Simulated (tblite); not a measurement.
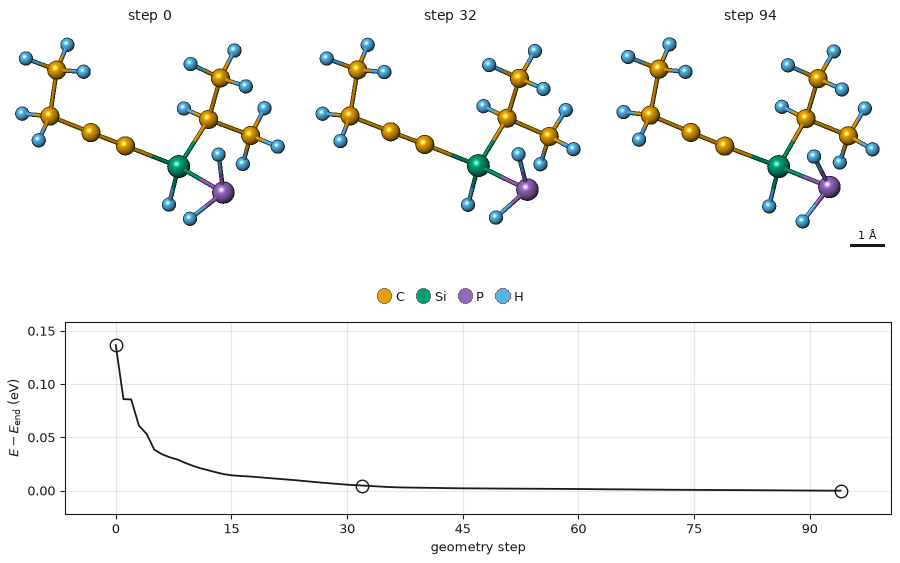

Frames of a relaxation of C$_{7}$H$_{15}$PSi, marked on the history of the run. The picture is a ball-and-stick view, seen at a tilt.

The calculation used GFN2-xTB geometry optimisation, gas phase (tblite 0.8.0). 

### Describe the path.

Over 94 geometry steps the energy falls by 0.137 eV. An H atom moves most after the best rigid fit: 0.42 Å. Largest moves by element: H 0.42 Å, P 0.24 Å, C 0.08 Å, Si 0.04 Å. Among the contacts that change: H–P 1.413 → 1.383 Å, C–Si 1.878 → 1.850 Å, C–H 1.110 → 1.090 Å, P–Si 2.238 → 2.256 Å. Bond angles that change, for instance: C–Si–P 106.3° → 112.5°, Si–C–H 104.7° → 108.7°, Si–C–C 114.4° → 110.8°. The run took 3.3 s on 1 thread of Intel(R) Xeon(R) Processor @ 2.50GHz, with other jobs on the host. From step 0 to 32: an H atom moves most (0.20 Å), energy −0.132 eV. From step 32 to 94: an H atom moves most (0.24 Å), energy −0.005 eV.
